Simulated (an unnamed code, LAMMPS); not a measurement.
# Glassy 75SiO2-10Al2O3-5Li2O-5CaO-5Cr2O3 (mol %) (130 atoms): geometry optimisation, part 3 of 3

Wanted: the relaxed structure of glassy 75SiO2-10Al2O3-5Li2O-5CaO-5Cr2O3 (mol %) (130 atoms) and its electronic structure.

unnamed code; Kohn-Sham DFT, PBE, PAW (set soft_2), plane waves.

The cell: 30 Si, 8 Al, 4 Li, 2 Ca, 4 Cr and 82 O. The quench rate of 300 K/ps far exceeds what a furnace or splat quench reaches. The starting topology of bonds comes from the classical model. Without a Hubbard term or exact exchange, open shells on Cr are likely too delocalised. Only the Γ point is sampled, in a cell whose shortest periodic width is 12 Å.

So far, density (g/cm³): step 4 (local order after relaxation) 2.58.

### Step 5. Single point at the relaxed geometry

One more single point at the end of the walk gives the fuller output and checks the residual forces.

Contents of input.yaml:

```yaml
crystal:
  lattice:
    - [11.93642, 0.01622, 0.31585]
    - [0.01622, 11.88385, 0.05042]
    - [0.31585, 0.05042, 12.17728]
  atoms:
    - { symbol: Si, position: [0.12761, 0.20211, 0.05214] }
    - { symbol: Si, position: [0.92049, 0.29243, 0.33677] }
    - { symbol: Si, position: [0.38524, 0.21101, 0.02894] }
    - { symbol: Si, position: [0.66503, 0.92212, 0.00824] }
    - { symbol: Si, position: [0.03045, 0.3459, 0.8592] }
    - { symbol: Si, position: [0.50252, 0.0541, 0.47416] }
    - { symbol: Si, position: [0.49699, 0.18801, 0.25844] }
    - { symbol: Si, position: [0.4308, 0.77542, 0.78998] }
    - { symbol: Si, position: [0.75066, 0.17822, 0.97668] }
    - { symbol: Si, position: [0.65477, 0.5541, 0.06828] }
    - { symbol: Si, position: [0.8396, 0.69141, 0.29898] }
    - { symbol: Si, position: [0.22315, 0.33526, 0.66693] }
    - { symbol: Si, position: [0.43021, 0.45976, 0.9647] }
    - { symbol: Si, position: [0.60592, 0.94653, 0.76477] }
    - { symbol: Si, position: [0.0011, 0.75986, 0.77691] }
    - { symbol: Si, position: [0.57391, 0.64616, 0.37] }
    - { symbol: Si, position: [0.46506, 0.41589, 0.38339] }
    - { symbol: Si, position: [0.23005, 0.72176, 0.64582] }
    - { symbol: Si, position: [0.14868, 0.35372, 0.25683] }
    - { symbol: Si, position: [0.9807, 0.0689, 0.21346] }
    - { symbol: Si, position: [0.0601, 0.98923, 0.68664] }
    - { symbol: Si, position: [0.17189, 0.60128, 0.17223] }
    - { symbol: Si, position: [0.05673, 0.67495, 0.38818] }
    - { symbol: Si, position: [0.59778, 0.27645, 0.55891] }
    - { symbol: Si, position: [0.26794, 0.0766, 0.58656] }
    - { symbol: Si, position: [0.47212, 0.40661, 0.71729] }
    - { symbol: Si, position: [0.89723, 0.16069, 0.77101] }
    - { symbol: Si, position: [0.58153, 0.62827, 0.62421] }
    - { symbol: Si, position: [0.7939, 0.3717, 0.15798] }
    - { symbol: Si, position: [0.77774, 0.78152, 0.6377] }
    - { symbol: Al, position: [0.71145, 0.04661, 0.19465] }
    - { symbol: Al, position: [0.31375, 0.6846, 0.98919] }
    [... 92 atom lines left out ...]
    - { symbol: O, position: [0.14343, 0.3533, 0.77843] }
    - { symbol: O, position: [0.08459, 0.60683, 0.06848] }
    - { symbol: O, position: [0.42855, 0.16155, 0.14668] }
    - { symbol: O, position: [0.30176, 0.77666, 0.74868] }
    - { symbol: O, position: [0.04532, 0.89246, 0.78661] }
    - { symbol: O, position: [0.17005, 0.39523, 0.56322] }
magnetization:
  spin_polarized: true
kpoints:
  mp_grid: { grid: [1, 1, 1] }
hamiltonian:
  xc: pbe
scf:
  occupations: { method: fermi_dirac, width: 0.05 }
output:
  forces: true
  stress: true
  populations: true
  dos:
    method: { smearing: { sigma: 0.08 } }
    de: 0.1
    projected: { site_lists: { Al: [Al], Ca: [Ca], Cr: [Cr], Li: [Li], O: [O] } }
  eigenvalues: true
  write_density: true
  write_potential: true
  volumetric_format: npy
  elf: true
```

On the command line:

```console
> dft run input.yaml --threads 4 --pin off --max-ram 8192MiB --backend cpu --events-out ev --progress --plain --runs-dir out
```

Numbers of over 12 decimals in the logs are rounded to 6 here.

Output:

```text
[...]
Crystal: 130 atoms, lattice volume = 1726.136 Å³
Basis set: ecut = 420 eV, 33735 PW (Γ), exchange–correlation on 160×160×180 points (8 copies of the dense FFT grid, shifted against one another)
Bands: 498, of which v1, the nominal top of the filled ones, is band 362 counted from 1 (361 counted from 0)
Symmetry: 1 space group operations
[...]
k-points: 1
[...]
Starting moments: Σ|m| = 12 μB on 4 of 130 sites
[...]
SCF iter   1: F=—  HF=-88093.420645 eV  |F-HF|=—  |Δ(HF+E_count)|=         —  Δρ=9.78e-2 (↑8.13e-2 ↓9.78e-2)  dr2=1.29e3  dr2_m=4.82e0  M=11.546 μB ∫|m|=11.774 μB  β_m=0.30  ethr=3.10e-3  ⟨swp⟩=7.0  Hψ=4699  notcnv=0  defer=207
[...]
SCF iter  11: F=—  HF=-88002.535101 eV  |F-HF|=—  |Δ(HF+E_count)|=   7.03e-1  Δρ=4.37e-3 (↑4.37e-3 ↓3.45e-3)  dr2=1.88e-1  dr2_m=2.14e-1  M=12.000 μB ∫|m|=12.516 μB  β_m=0.30  ethr=8.43e-5  ⟨swp⟩=3.5  Hψ=1717  notcnv=0  defer=242
[...]
spin-set hold released at iteration 11 (site moments contracting): the magnetisation degrees of freedom join the quasi-Newton model from the next iteration; the mixer history was flushed
SCF iter  12: F=—  HF=-88002.917085 eV  |F-HF|=—  |Δ(HF+E_count)|=   3.82e-1  Δρ=3.01e-3 (↑3.01e-3 ↓2.84e-3)  dr2=7.28e-2  dr2_m=1.24e-1  M=12.000 μB ∫|m|=12.551 μB  β_m=0.65  ethr=2.60e-5  ⟨swp⟩=4.0  Hψ=1531  notcnv=0  defer=242
[...]
SCF iter  23: F=-88003.342613 eV  HF=-88003.342613 eV  |F-HF|=7.11e-8  |Δ(HF+E_count)|=   2.76e-9  Δρ=1.30e-6 (↑1.30e-6 ↓8.11e-7)  dr2=7.61e-8  dr2_m=3.57e-9  M=12.000 μB ∫|m|=12.691 μB  ethr=1.38e-11  ⟨swp⟩=7.5  Hψ=5060  notcnv=0
SCF 1 converged in 23 iterations: F = -88003.342613 eV  dr2 = 7.61e-8
[...]
WARN: The input density's exchange-correlation potential varies sharply where the density is thin. Do not read a vacuum level from v_tot or v_xc, or from such a field of the output density. On a cell that repeats whose density bears no net charge and no dipole along the vacuum's axis use v_es (v_loc + v_h of the components); [...]
SCF converged after 23 iterations
Magnetization: 12.0000 μB (368.0000 up, 356.0000 down)
Absolute magnetization: 12.7205 μB (∫|ρ↑−ρ↓|, with the PAW one-centre terms)
[...]
Per-site moments (μB) at R_I (Å): [(-2.9309239848398704e-6, 0.658316), (0.00193125, 0.667889), (4.5955856625611496e-6, 0.669103), (3.851768850134167e-5, 0.653008), (0.000916988, 0.672251), [...]
Free energy (F): -88003.342613 eV
[...]
Internal energy: -88003.342510 eV  (E = F + TS)
E sigma→0 (E₀):  -88003.342561 eV
Entropy (-TS):   -0.000103 eV (-0.001 meV/atom)
Fermi energy:    5.371723 eV
[...]
--- Forces (eV/Å), atoms counted from 1 ---
  atom   1  Si     0.00323798     0.01213513    -0.00158144
  atom   2  Si    -0.00833579     0.01059536    -0.01745957
  atom   3  Si     0.00265499     0.01222438     0.00572695
  atom   4  Si     0.00136164     0.00429174     0.01021037
  atom   5  Si    -0.00049150     0.00845190     0.00359601
  atom   6  Si     0.00160331     0.00074076    -0.00404172
  atom   7  Si     0.00445252     0.00589557     0.00259120
  atom   8  Si    -0.00082091     0.00897648    -0.00724873
  atom   9  Si    -0.00243768     0.00004239     0.00676726
  atom  10  Si    -0.00293254    -0.00340825     0.00111716
  atom  11  Si     0.00210028    -0.00219199     0.00188151
  atom  12  Si    -0.00205598    -0.00663219     0.00543888
  atom  13  Si     0.00054349     0.00256085     0.00609682
  atom  14  Si    -0.00347585    -0.00036800    -0.00548405
[...]
atom 129  O      0.00259114    -0.00028016    -0.00310125
  atom 130  O     -0.00115920     0.00443246    -0.00035159
  max |Σ_I F_I| component: 1.30e-4 eV/Å
--- Stress (GPa, compression-positive) ---
        0.017099       0.000344       0.010051
        0.000338       0.013409       0.005096
        0.010052       0.005096       0.027948
  P = ⅓ Tr σ = 0.0195 GPa (0.195 kbar)
--- Band table (eV) ---
[...]
--- Löwdin populations: 130 sites ---
  site symbol       q [e]    m [muB]
     0     Si      2.2372     0.0002
     1     Si      2.2972     0.0142
     2     Si      2.2458     0.0001
[...]
129      O      6.8806     0.0000
  spilling = 0.011813 (of n_electrons = 724.000000)
```

Wall time 2.3 min (4 threads of Arm Neoverse V2, shared host); peak memory 4.4 GiB; 8.9 min of CPU time.

The program notes that the stability of the SCF solution was not settled and the exchange-correlation potential is rough where the density is thin.

The run gave:

| Property | Result |
| --- | --- |
| free energy | -88003.3426 eV |
| free energy per atom | -676.9488 eV/atom |
| SCF cycles | 23 |
| pressure | 0.01949 GPa |
| r.m.s. force component | 0.00576 eV/Å |
| longest force | 0.02434 eV/Å |
| Fermi energy | 5.372 eV |
| gap (highest filled to lowest empty level) | 0.9298 eV |
| total moment | 12 μB |
| absolute moment | 12.72 μB |
| spilling of the projection | 0.01181 |

Löwdin charges by element and coordination (they lack the spilled electrons, 0.066 e an atom on average):

| element | coordination | atoms | mean charge (e) | spread | least | most |
| --- | --- | --- | --- | --- | --- | --- |
| Al | all | 8 | 1.32 | 0.0485 | 1.22 | 1.37 |
| Al | 4 | 7 | 1.33 | 0.0508 | 1.22 | 1.37 |
| Al | 5 | 1 | 1.30 | 0 | 1.30 | 1.30 |
| Ca | all | 2 | 1.83 | 0.0073 | 1.82 | 1.84 |
| Cr | all | 4 | 1.34 | 0.0256 | 1.30 | 1.36 |
| Cr | 5 | 2 | 1.33 | 0.0328 | 1.30 | 1.36 |
| Cr | 6 | 2 | 1.34 | 0.0131 | 1.33 | 1.35 |
| Li | all | 4 | 0.818 | 0.0075 | 0.81 | 0.827 |
| Li | 3 | 2 | 0.818 | 0.0084 | 0.81 | 0.827 |
| Li | 4 | 2 | 0.817 | 0.0066 | 0.811 | 0.824 |
| O | all | 82 | -0.810 | 0.0552 | -1.09 | -0.707 |
| O | 2 | 50 | -0.792 | 0.026 | -0.846 | -0.730 |
| O | 3 | 31 | -0.839 | 0.0746 | -1.09 | -0.707 |
| O | 4 | 1 | -0.782 | 0 | -0.782 | -0.782 |
| Si | all | 30 | 1.74 | 0.0263 | 1.68 | 1.78 |

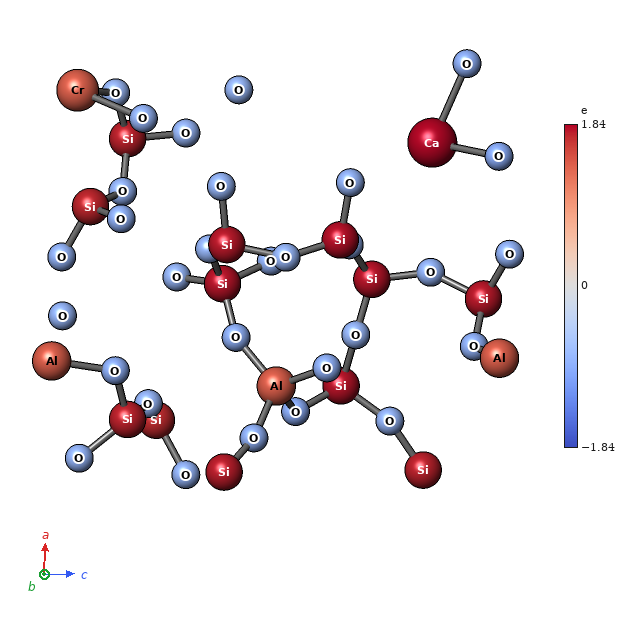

Atoms coloured by Löwdin charge. Drawn is a slice 4 Å thick, seen along the normal of the ac plane. Bonds to atoms that aren't drawn are left out.

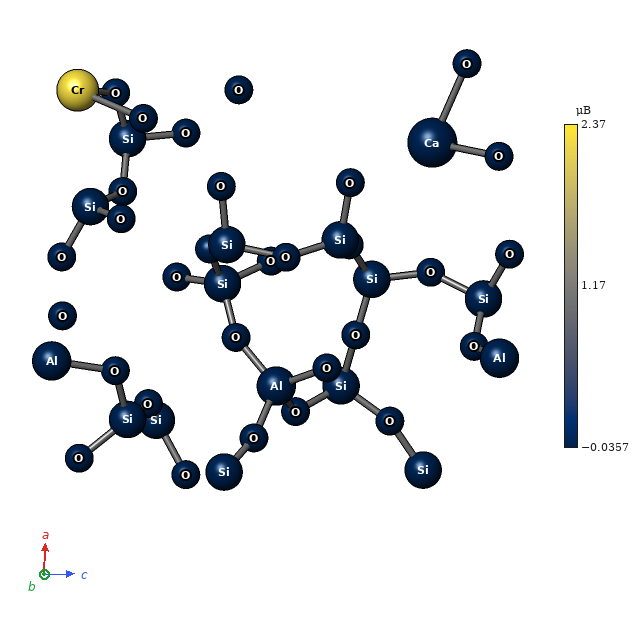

Atoms coloured by their magnetic moment. Drawn is a slice 4 Å thick, seen along the normal of the ac plane. Bonds to atoms that aren't drawn are left out.

Magnetic moments by element and coordination:

| element | coordination | atoms | mean moment (μB) | spread | least | most |
| --- | --- | --- | --- | --- | --- | --- |
| Al | all | 8 | 3.0e-4 | 3.0e-4 | 0 | 9.0e-4 |
| Al | 4 | 7 | 3.0e-4 | 3.0e-4 | 0 | 9.0e-4 |
| Al | 5 | 1 | 4.0e-4 | 0 | 4.0e-4 | 4.0e-4 |
| Ca | all | 2 | 8.0e-4 | 7.0e-4 | 1.0e-4 | 0.0015 |
| Cr | all | 4 | 2.30 | 0.0511 | 2.24 | 2.37 |
| Cr | 5 | 2 | 2.29 | 0.0291 | 2.26 | 2.32 |
| Cr | 6 | 2 | 2.31 | 0.0649 | 2.24 | 2.37 |
| Li | all | 4 | 2.0e-4 | 1.0e-4 | 0 | 4.0e-4 |
| Li | 3 | 2 | 0 | 0 | 0 | 1.0e-4 |
| Li | 4 | 2 | 3.0e-4 | 0 | 3.0e-4 | 4.0e-4 |
| O | all | 82 | 0.0019 | 0.008 | -0.0357 | 0.0402 |
| O | 2 | 50 | 0.0027 | 0.0077 | -0.0019 | 0.0402 |
| O | 3 | 31 | 0.001 | 0.0082 | -0.0357 | 0.0166 |
| O | 4 | 1 | -0.0094 | 0 | -0.0094 | -0.0094 |
| Si | all | 30 | 7.0e-4 | 9.0e-4 | 0 | 0.003 |

Density of states as counts of states in windows of 1 eV (from the Fermi level), total and the larger projections:

| from (eV) | to (eV) | total up | total down | O p | Cr d |
| --- | --- | --- | --- | --- | --- |
| -14 | -12 | 0.0 | 0.0 | 0.0 | 0.0 |
| -12 | -11 | 5.7 | 5.7 | 7.6 | 0.0 |
| -11 | -10 | 8.7 | 8.7 | 11.7 | 0.0 |
| -10 | -9 | 10.6 | 10.6 | 15.0 | 0.1 |
| -9 | -8 | 16.3 | 15.9 | 24.3 | 0.2 |
| -8 | -7 | 21.9 | 21.4 | 33.2 | 0.6 |
| -7 | -6 | 30.5 | 30.0 | 48.1 | 1.4 |
| -6 | -5 | 39.5 | 39.0 | 67.9 | 1.9 |
| -5 | -4 | 46.2 | 45.7 | 83.5 | 1.9 |
| -4 | -3 | 46.7 | 46.5 | 87.2 | 1.7 |
| -3 | -2 | 17.8 | 20.3 | 36.2 | 0.3 |
| -2 | -1 | 9.1 | 2.0 | 5.4 | 5.2 |
| -1 | 0 | 4.9 | 0.0 | 1.2 | 3.4 |
| 0 | 1 | 4.4 | 0.0 | 0.9 | 3.0 |
| 1 | 2 | 4.0 | 10.9 | 1.8 | 11.2 |
| 2 | 3 | 1.6 | 10.4 | 1.2 | 6.6 |
| 3 | 4 | 11.9 | 12.4 | 1.4 | 0.7 |
| 4 | 5 | 12.0 | 11.7 | 2.4 | 0.1 |

The curve was stored every 0.10 eV, coarse against its broadening of 0.08 eV, so these counts are rough.

Between -26 and -14 eV lie 176 more states.

The stored curve holds about 680 of the 724 electrons; the rest, give or take the few that broadening carries across the Fermi level, lie in deeper levels below its range.

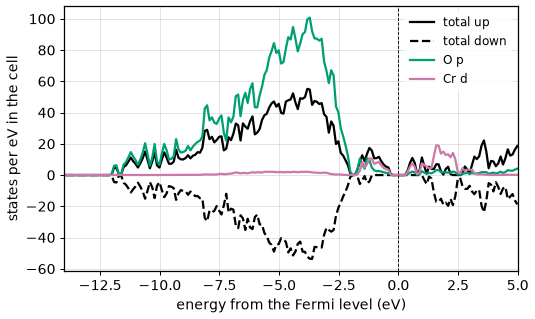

Total and projected density of states, with the broadening of the input. Down spins are drawn downwards.

Not all projections were asked for or kept, so they needn't add up to the total.

The levels nearest the highest filled one (over half full), pooled over k-points and spins:

| level less the highest filled one (eV) | occupation |
| --- | --- |
| -0.590 | 1 |
| -0.453 | 1 |
| -0.385 | 1 |
| -0.296 | 1 |
| -0.177 | 1 |
| 0 | 1 |
| 0.930 | 0 |
| 1.06 | 0 |
| 1.11 | 0 |
| 1.44 | 0 |
| 1.49 | 0 |
| 1.62 | 0 |

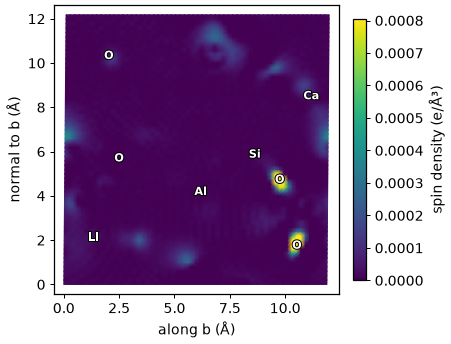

Spin density in the bc plane at fractional x = 0.246, with atoms of Si and Al and Li and Ca and O within 0.2 Å of it. The map starts off the cell's origin, so that atoms lie inside it.

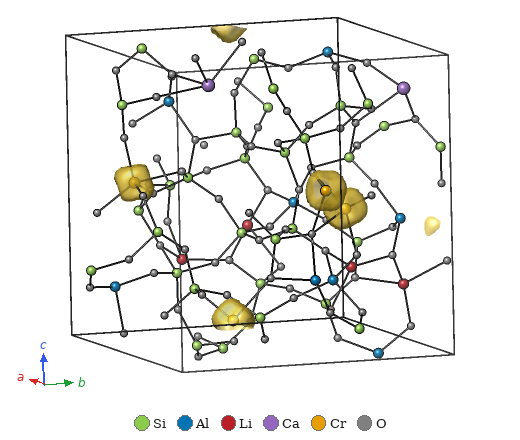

Surface of spin density = 0.3 e/Å³, which holds about 70 % of the integral of its size. Bonds to atoms that aren't drawn are left out.

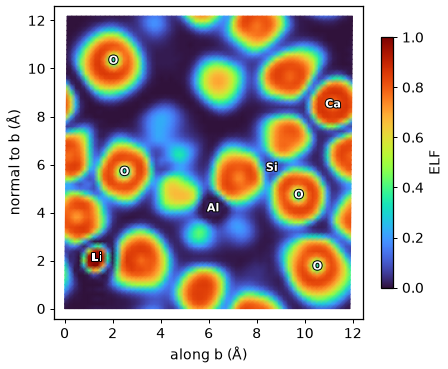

ELF in the bc plane at fractional x = 0.246, with atoms of Si and Al and Li and Ca and O within 0.2 Å of it. It is the smooth field of the valence electrons, not physical close to the nuclei. The map starts off the cell's origin, so that atoms lie inside it.

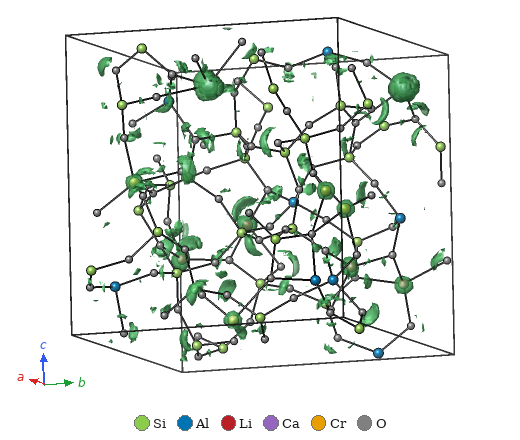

Surface of ELF = 0.85. Bonds to atoms that aren't drawn are left out.

Mean Löwdin charges: Al +1.32, Ca +1.83, Cr +1.34, Li +0.82, O -0.81, Si +1.74 e (they miss 1.2 % of the electrons, so they add up to more than the cell's charge). The cell holds a total moment of 12.0 μB; no search proves this magnetic order the lowest. The largest share in the top eV of filled states is Cr d (61 % of the projected weight), and in the lowest eV of empty states Cr d (74 % of the projected weight).

A closer look about Ca44, one of the 2 Ca atoms: 8 atoms, nearest first, numbered in the order of the input, with positions taken from that point.

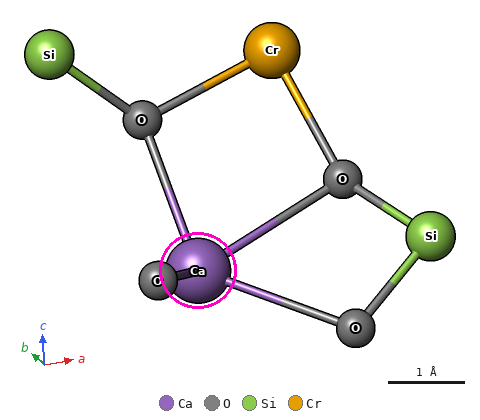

The atoms of the table, within 3.5 Å (arrows a, b, c point along x, y, z); some may hide others; the central atom is ringed.

| atom | x | y | z | distance (Å) | bonds | Löwdin charge (e) | moment (μB) |
| --- | --- | --- | --- | --- | --- | --- | --- |
| Ca44 | 0.00 | 0.00 | 0.00 | 0.00 | 4 | 1.82 | 0.00 |
| O90 | -0.22 | 1.41 | 1.72 | 2.23 | 3 | -0.90 | 0.00 |
| O77 | 1.63 | -1.62 | -0.55 | 2.36 | 3 | -0.86 | 0.00 |
| O56 | 2.20 | 0.33 | 0.86 | 2.38 | 3 | -0.85 | 0.00 |
| O118 | -1.30 | -2.12 | 0.70 | 2.58 | 3 | -0.88 | 0.00 |
| Si5 | 2.93 | -1.05 | 0.38 | 3.13 | 4 | 1.74 | 0.00 |
| Cr48 | 1.68 | 1.54 | 2.38 | 3.29 | 6 | 1.35 | 2.24 |
| Si10 | -1.49 | 1.43 | 2.82 | 3.49 | 4 | 1.72 | 0.00 |

The column of bonds counts only the pairs O-Si within 2.08 Å, O-Al within 2.38 Å, O-Cr within 2.40 Å, O-Li within 2.52 Å, O-Ca within 2.83 Å; other neighbours, such as metal atoms beside each other in a compound, aren't counted, and periodic images can show an atom twice.

### Step 6. Summary of results

```json
{
 "energy change in the relaxation": "-52.95 meV/atom",
 "r.m.s. displacement": "0.247 Å",
 "largest displacement": "0.792 Å",
 "free energy per atom": "-676.9488 eV/atom",
 "pressure": "0.01949 GPa",
 "r.m.s. force component": "0.00576 eV/Å",
 "gap (highest filled to lowest empty level)": "0.9298 eV",
 "wall time of the 2 DFT runs": "24 min"
}
```

**Reading.** Relaxation lowers the energy by 53.0 meV/atom and moves atoms by 0.25 Å r.m.s. Displacements are taken in the final cell, so they leave out its strain. By the final cutoffs 4 of 197 bonded pairs parted and 4 joined. The cell grew by 4.5 % in volume. First to last step the energy falls by 6.884 eV, across changes of basis; the largest move, 0.79 Å, is that of Ca44. Counting bonds as in the table, 88 % of Al atoms have 4, all Ca atoms have 4, 50 % of Cr atoms have 5 and as many 6 and 50 % of Li atoms have 3 and as many 4 bonded neighbours. Counting bonds to Si and Al alone, not to Cr, 80 % of the oxygens join two of these atoms and 15 % one; 4 % join three; 1 % join none. The highest filled and lowest empty levels differ by 0.930 eV (at Γ alone); a semilocal functional tends to put such gaps too low. In a disordered cell it changes from sample to sample, and tail or defect levels can set it. The cell holds a total moment of 12.0 μB; no search proves this magnetic order the lowest.

Caveats: The network of bonds at the start is that of the classical potential that made the cell; in DFT 4 of its 197 bonded pairs passed out of the cutoffs and 4 came within them. The run was spin polarised, started with 4 parallel moments, ending at 12.0 μB in the cell; that starting order needn't be the real material's, and it bears on forces, charges and levels. With open d shells in the cell, the gap can be one between d levels of these ions, not the gap of the host.

[Logs are printed without paths, hosts, clocks, repeated set-up lines and the standing remarks that a program may print on its own settings, such as how far it seeks lower states.]

[Hosts, paths, dates, database ids (printed as entryN), source tags and the programs' standing remarks are cut or masked in the printed files.]
